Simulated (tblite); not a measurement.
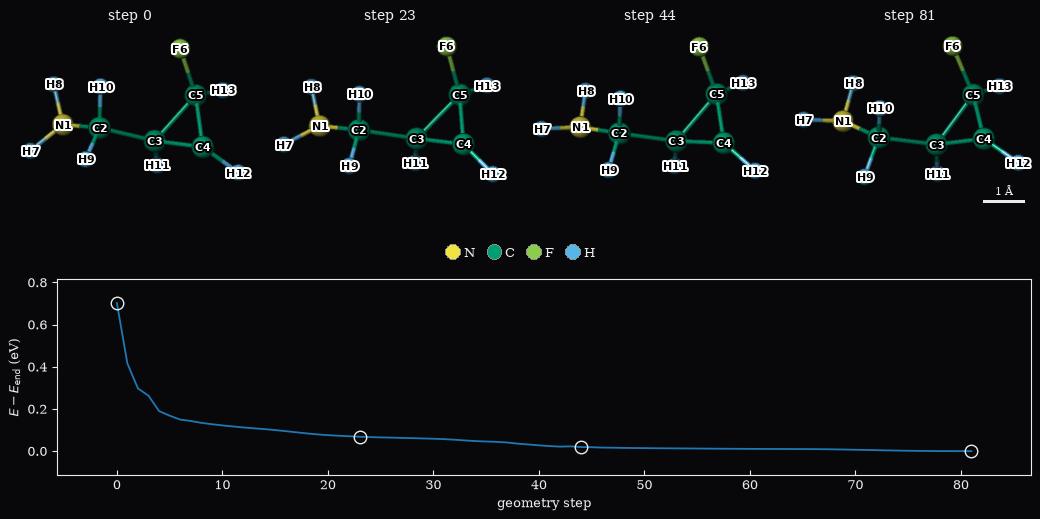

Frames of a relaxation of C4H7FN (multiplicity 2), marked on the history of the run. A ball-and-stick model, seen at a tilt.

The calculation used GFN2-xTB geometry optimisation, gas phase (tblite 0.8.0). 

Describe the path.

Answer. H7 moves most after the best rigid fit: 0.84 Å. By element the largest moves are H 0.84 Å, F 0.45 Å, C 0.24 Å, N 0.09 Å. Some distances before and after: C3–C4 1.528 → 1.458 Å, C4–H12 1.112 → 1.065 Å, C5–H13 1.126 → 1.088 Å, N1–H8 1.049 → 1.015 Å. Bond angles that change, for instance: C5–C4–H12 114.0° → 136.1°, C3–C4–H12 119.4° → 137.1°, F6–C5–H13 117.4° → 108.2°. Among other motions, torsion angles change about N1–C2 by about 45°, C2–C3 by about 30°. Over 81 geometry steps the energy falls by 0.703 eV. The run took 0.33 s on 1 thread of Arm Neoverse V1, with other jobs on the host. From step 0 to 23: H12 moves most (0.46 Å), energy −0.635 eV. From step 23 to 44: H atoms move most (0.42 Å), energy −0.049 eV. From step 44 to 81: H8 moves most (0.31 Å), energy −0.019 eV.

```csv
step,"E − E(0), eV"
0,0.0000
1,-0.2872
2,-0.4054
3,-0.4399
4,-0.5127
5,-0.5345
6,-0.5531
7,-0.5597
8,-0.5686
9,-0.5749
10,-0.5808
14,-0.5984
17,-0.6134
21,-0.6297
25,-0.6377
29,-0.6427
32,-0.6485
36,-0.6588
40,-0.6752
44,-0.6836
47,-0.6865
51,-0.6890
55,-0.6905
59,-0.6918
62,-0.6925
66,-0.6933
70,-0.6962
74,-0.7001
77,-0.7020
81,-0.7027
```
